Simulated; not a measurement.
## Electronic structure of C₂H₆AlN in real space

```yaml
atoms:
  - { symbol: C, position_ang: [-0.8128, 0.8648, -1.0822] }
  - { symbol: C, position_ang: [-0.7587, -0.4574, -0.8277] }
  - { symbol: Al, position_ang: [0.3973, -1.2680, 0.5343] }
  - { symbol: N, position_ang: [1.4618, -0.1930, 1.5019] }
  - { symbol: H, position_ang: [-1.4632, 1.2943, -1.8451] }
  - { symbol: H, position_ang: [-0.2067, 1.5903, -0.5398] }
  - { symbol: H, position_ang: [-1.4060, -1.1033, -1.4272] }
  - { symbol: H, position_ang: [0.4623, -2.8341, 0.8527] }
  - { symbol: H, position_ang: [2.0859, -0.5281, 2.2254] }
  - { symbol: H, position_ang: [1.5198, 0.8131, 1.4041] }
```

Method: RKS B3LYP-D4/6-31G.

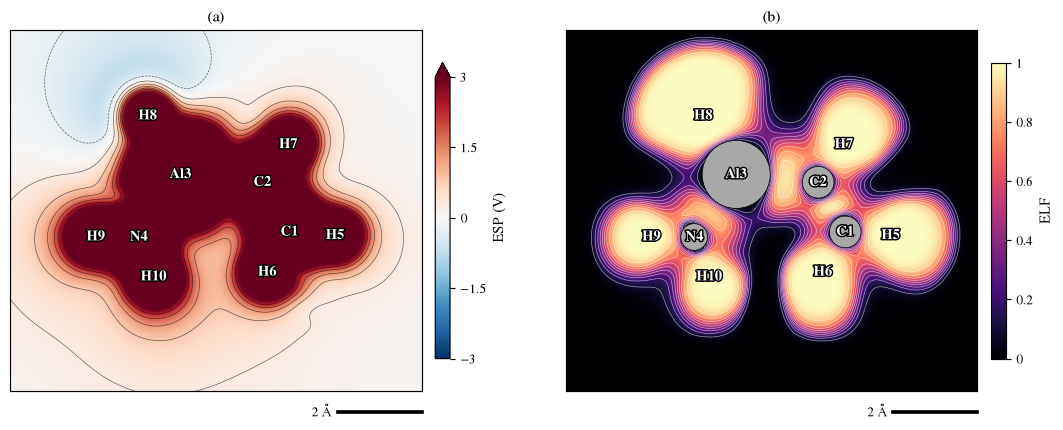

Figure 1. (a) molecular electrostatic potential; (b) ELF on the molecular plane. Grey discs cover the atomic cores in the ELF map.

Question: What do the fields say about this system?

Answer:
- Atoms in the plane: C, Al, N and H.
- C–C (1.35 Å): the ELF peaks at about 0.95 between the atoms: a covalent bond.
- Al–N (1.80 Å): the ELF peaks at about 0.90 in the valence shell of N, 0.7 Å from its nucleus, and is about 0.55 at the midpoint.
- C–Al (1.96 Å): the ELF peaks at about 0.95 between the atoms; a shared but strongly polarised pair.
- N–H (1.01 Å): the ELF climbs to about 1 towards the hydrogen, as it does in any bond to H: a covalent bond by its length.
- C–H (1.09 Å): the ELF climbs to about 1 towards the hydrogen: a covalent bond by its length.
- In this plane, outside the dense part of the molecule, the potential is most negative (−0.7 V) near H8.

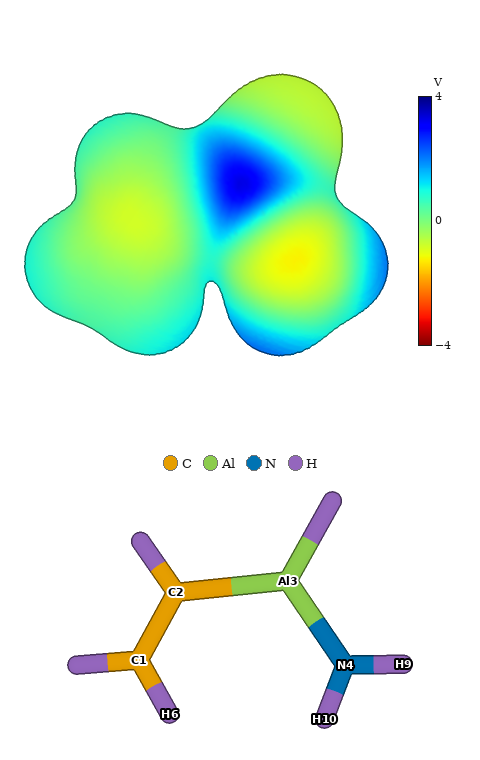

Figure 2. The molecular electrostatic potential painted on the density surface at 0.004 e/bohr³, seen across its widest extent; red is negative and blue positive. The bare structure is drawn below in the same view.

Question: Where is the surface potential most negative and most positive?

Answer: The most negative region (about −1.2 V, or −28 kcal/mol for a unit charge) lies over N4, the most positive (about +3.1 V, or +71 kcal/mol for a unit charge) over Al3. N4 is a likely acceptor of a hydrogen bond.

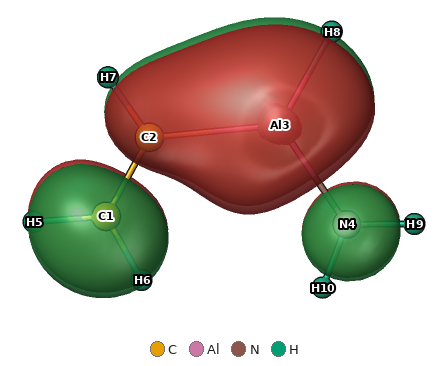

Figure 3. The LUMO at ±0.08 Å⁻³ᐟ² (green and red are the two phases), seen across its widest extent.

Question: Describe this orbital and give its energy.

Answer: Its weight (Hirshfeld) is mainly on Al3 (about 45 %), C1 (about 25 %), C2 (about 15 %) and N4 (about 10 %); it changes sign across the molecular plane (π type); π-bonding across C2–Al3; π-antibonding (a node) across C1–C2. Its energy is −0.94 eV.

The B3LYP-D4/6-31G relaxation behind this (10 atoms in its input) needed 61 s of wall time on one thread of Arm Neoverse V1. Launch command: `dft run input.yaml --threads 1 --pin off --max-ram 2048MiB --backend cpu --events-out ev --progress --plain --runs-dir out`. The host was shared with other jobs. The program was a development build.
